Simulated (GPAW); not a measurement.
**2H-TiCl2 monolayer in an electric field**

Wanted: the out-of-plane polarisability of 2H-TiCl2 monolayer.

Method: GPAW, PAW setups; layer in a repeated cell with vacuum, relaxation of atoms and in-plane cell, in the first sound run; inputs show where later runs differ, in GPAW 26.7.0.

## 1. The structure

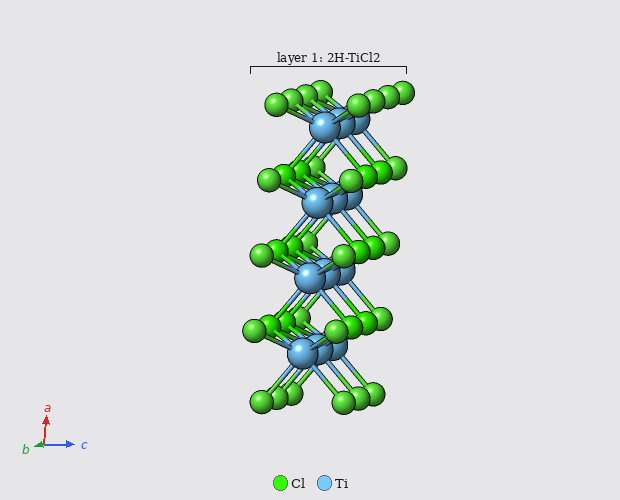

The starting structure, seen from the side, with the c axis across the page (chlorine green, titanium blue). 3×2×1 cells are drawn. Some periodic images of atoms are drawn too.

The cell holds 3 atoms: 2 Cl and 1 Ti. Cell: a = 3.377 Å, b = 3.377 Å, c = 21.319 Å, α = 90.0°, β = 90.0°, γ = 120.0°. Vacuum lies along c.

## 2. Relaxing the atoms

The atoms are relaxed first, since the surface dipole, and with it the work function, follows the positions of the outer layers.

run.py reads:

```python
import json
import numpy as np
from ase import Atoms
from ase.filters import FrechetCellFilter
from ase.optimize import BFGS
from gpaw import GPAW, PW

slab = Atoms(
    ['Cl', 'Ti', 'Cl'],
    positions=[
        [-0.00000, 1.94946, 9.00000],
        [0.00000, 0.00000, 10.65928],
        [-0.00000, 1.94946, 12.31856]],
    cell=[[3.37656, 0.0, 0.0], [-1.68828, 2.92419, 0.0], [0.0, 0.0, 21.3186]],
    pbc=[True, True, True])

slab.calc = GPAW(mode=PW(600), xc='PBE', kpts={'size': (9, 9, 1), 'gamma': True},
                 occupations={'name': 'fermi-dirac', 'width': 0.05}, nbands='160%',
                 convergence={'density': 1e-05}, maxiter=200,
                 symmetry={'tolerance': 1e-3}, txt='slab.txt')
result = {}
# The in-plane cell is free; stress needs a cell that repeats along all three vectors
path = []
opt = BFGS(FrechetCellFilter(slab, mask=[1, 1, 0, 0, 0, 1]), maxstep=0.2)
opt.attach(lambda: path.append((slab.get_potential_energy(), slab.positions.tolist(), slab.get_forces().tolist())))
result['relaxed'] = bool(opt.run(fmax=0.02, steps=45))
result['path'] = path
result['cell'] = slab.cell.tolist()
print('in-plane lattice', slab.cell.cellpar().round(4)[[0, 1, 5]])
energy = slab.get_potential_energy()
fermi = slab.calc.get_fermi_level()
v = slab.calc.get_electrostatic_potential().mean((0, 1)) - fermi
n = slab.calc.get_pseudo_density().mean((0, 1))
L = slab.cell[2, 2]
z = np.arange(len(v)) * L / len(v)
low, high = slab.positions[:, 2].min(), slab.positions[:, 2].max()
below, above = np.interp([low - 6.8, high + 6.8], z, v)
slopes = [np.interp(x, z, np.gradient(v, z)) for x in (low - 6.8, high + 6.8)]
eps = np.array([[slab.calc.get_eigenvalues(k, s) for k in range(len(slab.calc.get_ibz_k_points()))]
                for s in range(slab.calc.get_number_of_spins())]) - fermi
top, bottom = eps[eps < 0].max(), eps[eps > 0].min()
dipole = slab.get_dipole_moment()[2]
print(f'energy {energy:.4f} eV, Fermi level {fermi:.4f} eV, dipole {dipole:.5f} e A')
print(f'potential 6.8 A off the faces, from the Fermi level: lower {below:.4f} eV, upper {above:.4f} eV')
print(f'slope of the potential there: lower {slopes[0]:.5f}, upper {slopes[1]:.5f} eV/A')
print(f'nearest levels on the mesh: {top:.4f} and {bottom:.4f} eV')
print('magnetic moment', round(slab.get_magnetic_moment(), 3))
result.update(energy=energy, fermi=fermi, dipole=dipole, below=below, above=above, slopes=slopes, edges=[top, bottom],
              z=z.tolist(), v=v.tolist(), n=n.tolist(), positions=slab.positions.tolist(),
              forces=slab.get_forces(apply_constraint=False).tolist(), moments=slab.get_magnetic_moments().tolist())
json.dump(result, open('result.json', 'w'))
```

Started as:

```
> OMP_NUM_THREADS=1 OPENBLAS_NUM_THREADS=1 python run.py
```

Output:

```text
Step          Energy          fmax
BFGS:    0      -14.712197        0.855601
BFGS:    1      -14.747866        0.740450
BFGS:    2      -14.840765        0.257374
BFGS:    3      -14.846671        0.087370
BFGS:    4      -14.846723        0.064708
BFGS:    5      -14.846750        0.065272
BFGS:    6      -14.846787        0.048196
BFGS:    7      -14.846807        0.016434
in-plane lattice [  3.2724   3.2724 120.    ]
energy -14.8468 eV, Fermi level -0.6283 eV, dipole -0.00041 e A
potential 6.8 A off the faces, from the Fermi level: lower 3.8332 eV, upper 3.8350 eV
slope of the potential there: lower -0.00040, upper -0.00038 eV/A
nearest levels on the mesh: -0.4194 and 0.5025 eV
magnetic moment 0.0
```

Elapsed: 3.8 min, on 1 thread of Arm Neoverse V1, shared host; peak memory 0.35 GiB.

This run has no spin polarisation, although Ti can carry a moment.

This step gave:

```
dipole along the normal                    : -4.07e-4 e·Å
levels nearest the Fermi level on the mesh : -0.4194, 0.5025 eV from the Fermi level
```

Electrostatic potential energy of an electron (without an applied field's), less the Fermi level, planar mean against z:

| z (Å) | electrostatic potential energy of an electron (without an applied field's), less the Fermi level, planar mean (eV) |
| --- | --- |
| 0 | 3.83 |
| 2 | 3.83 |
| 4 | 3.83 |
| 6 | 3.83 |
| 8 | 2.58 |
| 10 | -6.19 |
| 12 | -14.3 |
| 14 | 3.71 |
| 16 | 3.84 |
| 18 | 3.84 |
| 20 | 3.83 |

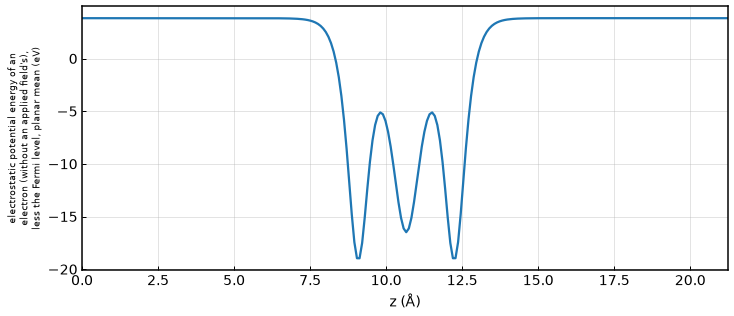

Electrostatic potential energy of an electron (without an applied field's), less the Fermi level, planar mean, plotted against z.

The pseudo valence density, planar mean oscillates, so the rows of the table below give means over windows of 2 Å about each position, cut where the curve ends. Its maxima inside the range that stand out by 2 % of the span (Å: e/Å³): 9.4: 0.550, 10.6: 1.31, 11.9: 0.550. Its minima: 9.9: 0.382, 11.4: 0.382.

Table of pseudo valence density, planar mean by z; means over each step:

| z (Å) | pseudo valence density, planar mean (e/Å³) |
| --- | --- |
| 4 | 0 |
| 6 | 4.0e-4 |
| 8 | 0.176 |
| 10 | 0.715 |
| 12 | 0.475 |
| 14 | 0.0361 |
| 16 | 4.4e-5 |

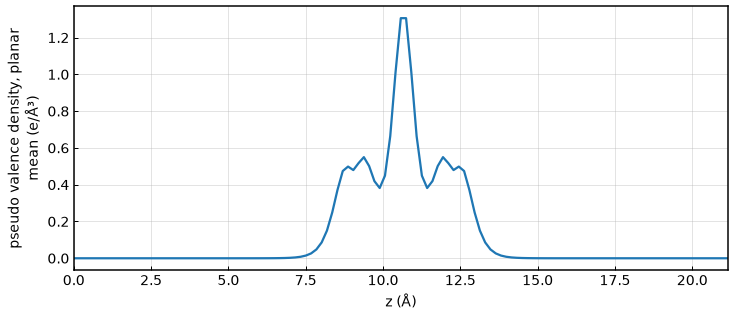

Pseudo valence density, planar mean, plotted against z.

The relaxation lowered the energy of the cell by 0.135 eV (energies extrapolated to zero smearing; the optimiser's log prints free energies). The largest force left on a free atom is 0.016 eV/Å.

## 3. The slab's potential

The work function is the vacuum plateau of the electrostatic potential less the Fermi level; a dipole layer lets the two faces have plateaus of their own.

This step: GPAW, PAW setups; slab in vacuum (GPAW 26.7.0).

The cell differs from the one that the last finished run ended in (c 21.319 → 21.172 Å).

Edit run.py of step 2 so:

```diff
@@ -3,4 +3,2 @@
 from ase import Atoms
-from ase.filters import FrechetCellFilter
-from ase.optimize import BFGS
 from gpaw import GPAW, PW
@@ -10,21 +8,14 @@
     positions=[
-        [-0.00000, 1.94946, 9.00000],
-        [0.00000, 0.00000, 10.65928],
-        [-0.00000, 1.94946, 12.31856]],
-    cell=[[3.37656, 0.0, 0.0], [-1.68828, 2.92419, 0.0], [0.0, 0.0, 21.3186]],
-    pbc=[True, True, True])
+        [-0.00000, 1.88930, 9.00000],
+        [-0.00000, -0.00000, 10.58613],
+        [-0.00000, 1.88930, 12.17226]],
+    cell=[[3.27236, 0.0, 0.0], [-1.63618, 2.83395, 0.0], [0.0, 0.0, 21.1723]],
+    pbc=[True, True, False])
 
-slab.calc = GPAW(mode=PW(600), xc='PBE', kpts={'size': (9, 9, 1), 'gamma': True},
+slab.calc = GPAW(mode=PW(400), xc='PBE', kpts={'size': (9, 9, 1), 'gamma': True},
                  occupations={'name': 'fermi-dirac', 'width': 0.05}, nbands='160%',
                  convergence={'density': 1e-05}, maxiter=200,
+                 poissonsolver={'dipolelayer': 'xy'},
                  symmetry={'tolerance': 1e-3}, txt='slab.txt')
 result = {}
-# The in-plane cell is free; stress needs a cell that repeats along all three vectors
-path = []
-opt = BFGS(FrechetCellFilter(slab, mask=[1, 1, 0, 0, 0, 1]), maxstep=0.2)
-opt.attach(lambda: path.append((slab.get_potential_energy(), slab.positions.tolist(), slab.get_forces().tolist())))
-result['relaxed'] = bool(opt.run(fmax=0.02, steps=45))
-result['path'] = path
-result['cell'] = slab.cell.tolist()
-print('in-plane lattice', slab.cell.cellpar().round(4)[[0, 1, 5]])
 energy = slab.get_potential_energy()
```

Output:

```text
energy -14.7293 eV, Fermi level -0.6029 eV, dipole -0.00041 e A
potential 6.8 A off the faces, from the Fermi level: lower 3.8276 eV, upper 3.8359 eV
slope of the potential there: lower -0.00003, upper 0.00003 eV/A
nearest levels on the mesh: -0.4191 and 0.5021 eV
magnetic moment 0.0
```

It took 20 s on 1 thread; peak memory 0.18 GiB.

Numbers from this step:

- levels nearest the Fermi level on the mesh: -0.4191, 0.5021 eV from the Fermi level
- upper work function: 3.836 eV
- lower work function: 3.828 eV
- upper ionisation energy: 4.255 eV

The electrostatic potential energy of an electron (without an applied field's), less the Fermi level, planar mean by z:

| z (Å) | electrostatic potential energy of an electron (without an applied field's), less the Fermi level, planar mean (eV) |
| --- | --- |
| 0 | 3.83 |
| 2 | 3.83 |
| 4 | 3.83 |
| 6 | 3.82 |
| 8 | 2.22 |
| 10 | -7.19 |
| 12 | -16.5 |
| 14 | 3.74 |
| 16 | 3.84 |
| 18 | 3.84 |
| 20 | 3.84 |

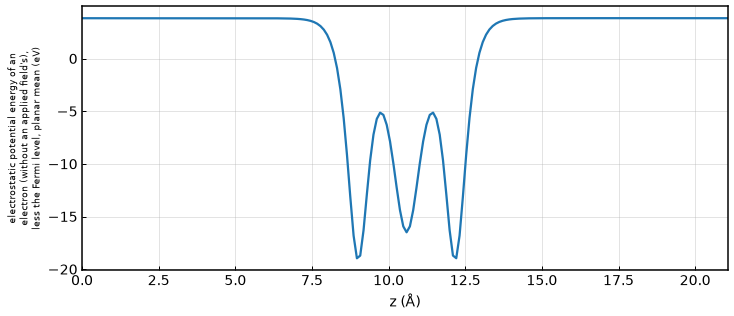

Electrostatic potential energy of an electron (without an applied field's), less the Fermi level, planar mean, plotted against z.

The pseudo valence density, planar mean oscillates, so the rows of the table below give means over windows of 1 Å about each position, cut where the curve ends. Its maxima inside the range that stand out by 2 % of the span (Å: e/Å³): 9.3: 0.550, 10.6: 1.35, 11.9: 0.550. Its minima: 9.7: 0.394, 11.5: 0.394.

Pseudo valence density, planar mean against z; means over each step:

| z (Å) | pseudo valence density, planar mean (e/Å³) |
| --- | --- |
| 5 | 9.2e-6 |
| 6 | 2.0e-4 |
| 7 | 0.00575 |
| 8 | 0.149 |
| 9 | 0.493 |
| 10 | 0.649 |
| 11 | 0.783 |
| 12 | 0.495 |
| 13 | 0.217 |
| 14 | 0.0106 |
| 15 | 3.4e-4 |
| 16 | 1.5e-5 |

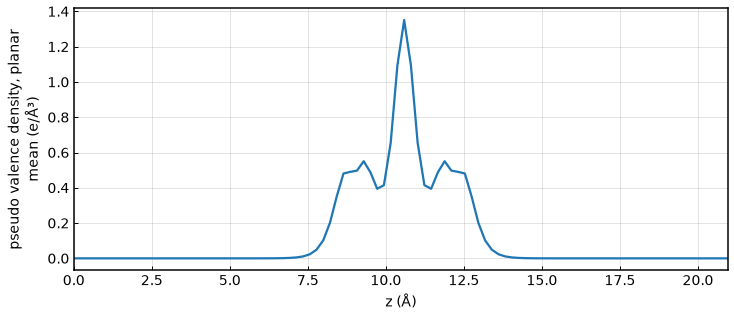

Pseudo valence density, planar mean against z.

The layer is gapped, so the Fermi level lies somewhere inside the gap, set by smearing and numerics, and these work functions are no property of the material; the band edges below the vacuum level are. The potential is flat to 2.8e-5 eV/Å where it is read, so the vacuum is wide enough.

## 4. In a field

A uniform field along the normal polarises the slab; the atoms stay fixed, so this is the electronic response alone.

Edit run.py of step 3 so:

```diff
@@ -4,2 +4,3 @@
 from gpaw import GPAW, PW
+from gpaw.external import ConstantElectricField
 
@@ -18,2 +19,3 @@
                  poissonsolver={'dipolelayer': 'xy'},
+                 external=ConstantElectricField(-0.2, [0, 0, 1]),
                  symmetry={'tolerance': 1e-3}, txt='slab.txt')
```

Output:

```text
energy -14.7340 eV, Fermi level -0.6048 eV, dipole -0.04738 e A
potential 6.8 A off the faces, from the Fermi level: lower 3.3720 eV, upper 4.2964 eV
slope of the potential there: lower -0.00003, upper 0.00003 eV/A
nearest levels on the mesh: -0.4187 and 0.5017 eV
magnetic moment 0.0
```

Wall time 67 s (1 thread); peak memory 0.25 GiB.

This step gave:

| Quantity | Value |
| --- | --- |
| dipole along the normal | -0.04738 e·Å |
| levels nearest the Fermi level on the mesh | -0.4187, 0.5017 eV from the Fermi level |
| potential below the slab, the applied field's own ramp left out | 3.372 eV from the Fermi level |
| potential above the slab, the applied field's own ramp left out | 4.296 eV from the Fermi level |

Electrostatic potential energy of an electron (without an applied field's), less the Fermi level, planar mean against z:

| z (Å) | electrostatic potential energy of an electron (without an applied field's), less the Fermi level, planar mean (eV) |
| --- | --- |
| 0 | 3.83 |
| 2 | 3.37 |
| 4 | 3.37 |
| 6 | 3.37 |
| 8 | 1.80 |
| 10 | -7.29 |
| 12 | -16.3 |
| 14 | 4.19 |
| 16 | 4.30 |
| 18 | 4.30 |
| 20 | 4.30 |

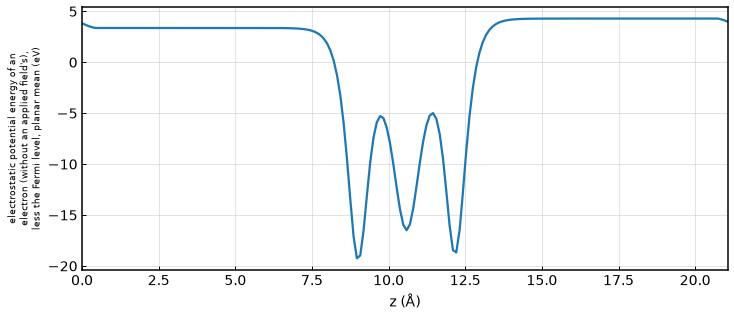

Electrostatic potential energy of an electron (without an applied field's), less the Fermi level, planar mean against z.

Force by atom:

| atom | x (eV/Å) | y (eV/Å) | z (eV/Å) | size |
| --- | --- | --- | --- | --- |
| Cl1 | 0.0000 | 0.0000 | -0.0047 | 0.0047 |
| Ti2 | 0.0000 | 0.0000 | -0.0466 | 0.0466 |
| Cl3 | 0.0000 | 0.0000 | 0.0513 | 0.0513 |

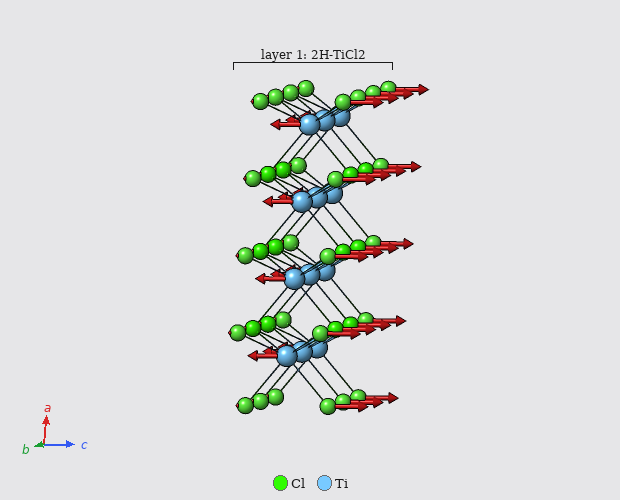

Force as arrows, the longest 0.0513 eV/Å. 3×2×1 cells are drawn. Some periodic images of atoms are drawn too.

The dipole is now -0.0474 e Å, against -4.1e-4 in the run without a field.

## 5. Field on

Edit run.py of step 4 so:

```diff
@@ -19,3 +19,3 @@
                  poissonsolver={'dipolelayer': 'xy'},
-                 external=ConstantElectricField(-0.2, [0, 0, 1]),
+                 external=ConstantElectricField(-0.1, [0, 0, 1]),
                  symmetry={'tolerance': 1e-3}, txt='slab.txt')
```

Output:

```text
energy -14.7304 eV, Fermi level -0.6034 eV, dipole -0.02368 e A
potential 6.8 A off the faces, from the Fermi level: lower 3.6013 eV, upper 4.0634 eV
slope of the potential there: lower -0.00003, upper 0.00003 eV/A
nearest levels on the mesh: -0.4190 and 0.5020 eV
magnetic moment 0.0
```

The job ended after 71 s (1 thread; peak memory 0.25 GiB).

This step gave:

| Property | Result |
| --- | --- |
| dipole along the normal | -0.02368 e·Å |
| levels nearest the Fermi level on the mesh | -0.4190, 0.5020 eV from the Fermi level |
| potential below the slab, the applied field's own ramp left out | 3.601 eV from the Fermi level |
| potential above the slab, the applied field's own ramp left out | 4.063 eV from the Fermi level |

Table of electrostatic potential energy of an electron (without an applied field's), less the Fermi level, planar mean by z:

| z (Å) | electrostatic potential energy of an electron (without an applied field's), less the Fermi level, planar mean (eV) |
| --- | --- |
| 0 | 3.83 |
| 1 | 3.60 |
| 2 | 3.60 |
| 3 | 3.60 |
| 4 | 3.60 |
| 5 | 3.60 |
| 6 | 3.60 |
| 7 | 3.55 |
| 8 | 2.01 |
| 9 | -19.0 |
| 10 | -7.24 |
| 11 | -10.3 |
| 12 | -16.4 |
| 13 | 1.10 |
| 14 | 3.96 |
| 15 | 4.06 |
| 16 | 4.06 |
| 17 | 4.06 |
| 18 | 4.06 |
| 19 | 4.06 |
| 20 | 4.06 |
| 21 | 3.95 |

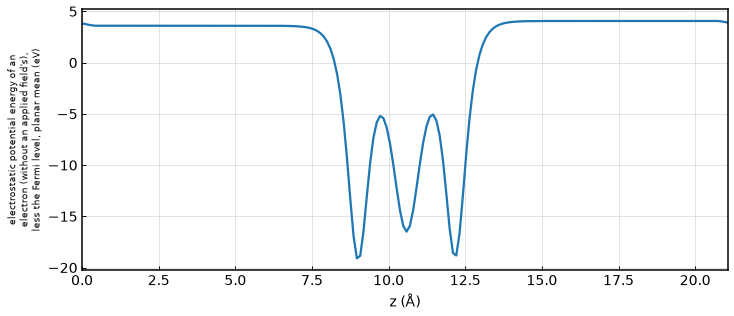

Electrostatic potential energy of an electron (without an applied field's), less the Fermi level, planar mean against z.

The dipole is now -0.0237 e Å, against -4.1e-4 in the run without a field.

## 6. Field on

Edit run.py of step 5 so:

```diff
@@ -19,3 +19,3 @@
                  poissonsolver={'dipolelayer': 'xy'},
-                 external=ConstantElectricField(-0.1, [0, 0, 1]),
+                 external=ConstantElectricField(-0.05, [0, 0, 1]),
                  symmetry={'tolerance': 1e-3}, txt='slab.txt')
```

Output:

```text
energy -14.7295 eV, Fermi level -0.6030 eV, dipole -0.01184 e A
potential 6.8 A off the faces, from the Fermi level: lower 3.7164 eV, upper 3.9474 eV
slope of the potential there: lower -0.00003, upper 0.00003 eV/A
nearest levels on the mesh: -0.4190 and 0.5021 eV
magnetic moment 0.0
```

It took 71 s on 1 thread; peak memory 0.25 GiB.

The electrostatic potential energy of an electron (without an applied field's), less the Fermi level, planar mean by z:

| z (Å) | electrostatic potential energy of an electron (without an applied field's), less the Fermi level, planar mean (eV) |
| --- | --- |
| 0 | 3.83 |
| 2 | 3.72 |
| 4 | 3.72 |
| 6 | 3.71 |
| 8 | 2.12 |
| 10 | -7.22 |
| 12 | -16.5 |
| 14 | 3.85 |
| 16 | 3.95 |
| 18 | 3.95 |
| 20 | 3.95 |

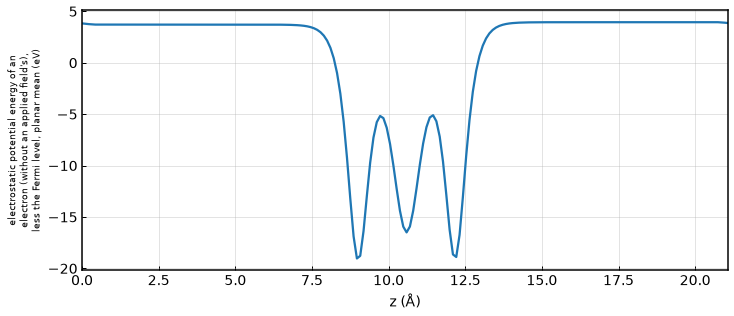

Electrostatic potential energy of an electron (without an applied field's), less the Fermi level, planar mean against z.

## 7. Field on

Edit run.py of step 6 so:

```diff
@@ -19,3 +19,3 @@
                  poissonsolver={'dipolelayer': 'xy'},
-                 external=ConstantElectricField(-0.05, [0, 0, 1]),
+                 external=ConstantElectricField(0.05, [0, 0, 1]),
                  symmetry={'tolerance': 1e-3}, txt='slab.txt')
```

Output:

```text
energy -14.7295 eV, Fermi level -0.6030 eV, dipole 0.01184 e A
potential 6.8 A off the faces, from the Fermi level: lower 3.9474 eV, upper 3.7164 eV
slope of the potential there: lower -0.00003, upper 0.00003 eV/A
nearest levels on the mesh: -0.4190 and 0.5021 eV
magnetic moment 0.0
```

It took 71 s on 1 thread; peak memory 0.25 GiB.

Electrostatic potential energy of an electron (without an applied field's), less the Fermi level, planar mean against z:

| z (Å) | electrostatic potential energy of an electron (without an applied field's), less the Fermi level, planar mean (eV) |
| --- | --- |
| 0 | 3.83 |
| 1 | 3.95 |
| 2 | 3.95 |
| 3 | 3.95 |
| 4 | 3.95 |
| 5 | 3.95 |
| 6 | 3.94 |
| 7 | 3.89 |
| 8 | 2.33 |
| 9 | -18.8 |
| 10 | -7.17 |
| 11 | -10.3 |
| 12 | -16.6 |
| 13 | 0.796 |
| 14 | 3.62 |
| 15 | 3.71 |
| 16 | 3.72 |
| 17 | 3.72 |
| 18 | 3.72 |
| 19 | 3.72 |
| 20 | 3.72 |
| 21 | 3.78 |

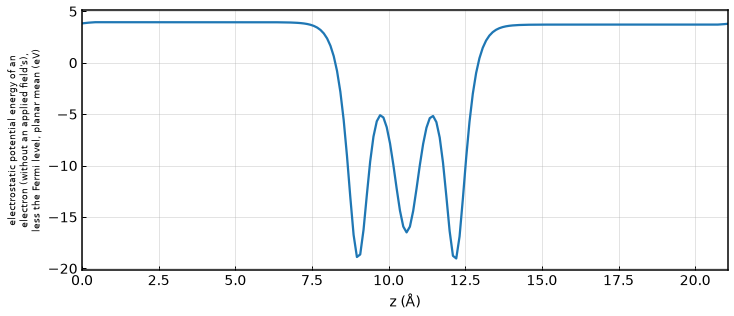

Electrostatic potential energy of an electron (without an applied field's), less the Fermi level, planar mean, plotted against z.

## 8. Field on

Edit run.py of step 7 so:

```diff
@@ -19,3 +19,3 @@
                  poissonsolver={'dipolelayer': 'xy'},
-                 external=ConstantElectricField(0.05, [0, 0, 1]),
+                 external=ConstantElectricField(0.1, [0, 0, 1]),
                  symmetry={'tolerance': 1e-3}, txt='slab.txt')
```

Output:

```text
energy -14.7304 eV, Fermi level -0.6034 eV, dipole 0.02368 e A
potential 6.8 A off the faces, from the Fermi level: lower 4.0634 eV, upper 3.6013 eV
slope of the potential there: lower -0.00003, upper 0.00003 eV/A
nearest levels on the mesh: -0.4190 and 0.5020 eV
magnetic moment 0.0
```

The job ended after 70 s (1 thread; peak memory 0.25 GiB).

The dipole is now 0.0237 e Å, against -4.1e-4 in the run without a field.

## 9. In a field

Edit run.py of step 8 so:

```diff
@@ -19,3 +19,3 @@
                  poissonsolver={'dipolelayer': 'xy'},
-                 external=ConstantElectricField(0.1, [0, 0, 1]),
+                 external=ConstantElectricField(0.2, [0, 0, 1]),
                  symmetry={'tolerance': 1e-3}, txt='slab.txt')
```

Output:

```text
energy -14.7340 eV, Fermi level -0.6048 eV, dipole 0.04738 e A
potential 6.8 A off the faces, from the Fermi level: lower 4.2964 eV, upper 3.3720 eV
slope of the potential there: lower -0.00003, upper 0.00003 eV/A
nearest levels on the mesh: -0.4187 and 0.5017 eV
magnetic moment 0.0
```

Elapsed: 67 s, on 1 thread; peak memory 0.25 GiB.

The dipole is now 0.0474 e Å, against -4.1e-4 in the run without a field.

[end of part 1 of 2]

[Logs are printed without paths, hosts, clocks, repeated set-up lines and the standing remarks that a program may print on its own settings, such as how far it seeks lower states.]

[Hosts, paths, dates, database ids (printed as entryN), source tags and the programs' standing remarks are cut or masked in the printed files.]
